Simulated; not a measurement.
# GaIr4: from a guess to a relaxed structure

Where does this trial cell of GaIr4 go when cell and atoms are let free?

Program: an electronic-structure code. Level of theory: DFT PBE, scalar-relativistic, plane waves, PAW. These are calculated values, not measurements.

1 further run of the same task is left out (it didn't finish). Runs told in other sessions of the task aren't counted.

### Step 1. Starting point

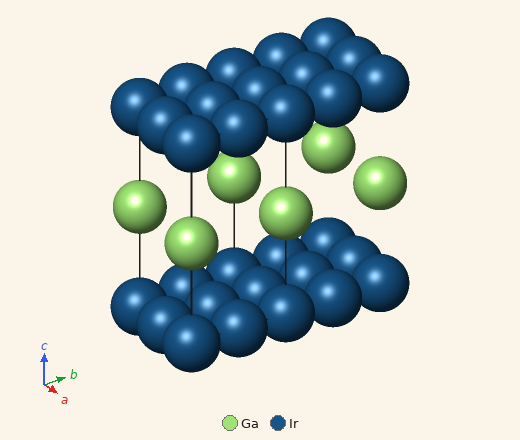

The starting structure, seen slightly off an axis (gallium green, iridium blue). 1×2×1 cells are drawn. Atoms on the faces are drawn again on the opposite ones.

Structure file:

```xyz
5
Lattice="3.9232 0.0000 0.0000 -1.9616 3.3976 0.0000 0.0000 0.0000 5.4841" Properties=species:S:1:pos:R:3 pbc="T T T"
Ga    0.0000    0.0000    2.7420
Ir    1.9616    0.0000    0.0000
Ir   -0.9808    1.6988    0.0000
Ir    0.9808    1.6988    0.0000
Ir    0.0000    0.0000    0.0000
```

The cell is invented: random cell by space group and Wyckoff sites (P6/mmm, No. 191). Its size is a rough estimate.

### Step 2. A first look at the guess

The input, input.yaml:

```yaml
crystal:
  lattice:
    - [3.92321478, 0.0, 0.0]
    - [-1.96160739, 3.39760366, 0.0]
    - [0.0, 0.0, 5.48408824]
  atoms:
    - { symbol: Ga, position: [0.0, 0.0, 0.5] }
    - { symbol: Ir, position: [0.5, 0.0, 0.0] }
    - { symbol: Ir, position: [0.0, 0.5, 0.0] }
    - { symbol: Ir, position: [0.5, 0.5, 0.0] }
    - { symbol: Ir, position: [0.0, 0.0, 0.0] }
basis:
  ecutwfc: 420
kpoints:
  mp_grid: { grid: [6, 6, 4] }
hamiltonian:
  xc: pbe
scf:
  occupations: { method: gaussian, width: 0.1 }
  lower_state_search: "off"
output:
  forces: true
  stress: true
  eigenvalues: true
```

Command:

```sh
> dft run input.yaml --threads 1 --pin off --max-ram 2560MiB --backend cpu --events-out ev --progress --plain --runs-dir out
```

Log, cut to the lines that bear on the results:

```text
[...]
SCF converged after 11 iterations
Free energy (F): -51454.564674 eV
[...]
E sigma→0 (E₀):  -51454.552717 eV
Entropy (-TS):   -0.023915 eV (-4.783 meV/atom)
Fermi energy:    22.982329 eV
[...]
--- Forces (eV/Å), atoms counted from 1 ---
  atom   1  Ga     0.00000000     0.00000000     0.00000000
  atom   2  Ir     0.00000000    -0.00000000     0.00000000
  atom   3  Ir     0.00000000     0.00000000     0.00000000
  atom   4  Ir     0.00000000     0.00000000     0.00000000
  atom   5  Ir     0.00000000    -0.00000000     0.00000000
[...]
--- Stress (GPa, compression-positive) ---
      696.233429       0.000000       0.000000
        0.000000     696.233429       0.000000
        0.000000       0.000000      14.220268
  P = ⅓ Tr σ = 468.8957 GPa (4688.957 kbar)
--- Band table (eV; the first three rows and the last of 21) ---
[...]
```

It took 9.8 s on 1 thread of Intel Xeon at 2.50GHz (Skylake/Cascade Lake), shared host; peak memory 0.4 GiB.

Read-out: pressure 468.9 GPa, largest force 0.00 eV/Å, gap on this mesh none (metal). A guess like this is first relaxed loosely on the coarse mesh.

(Part 1 of 3 ends here.)
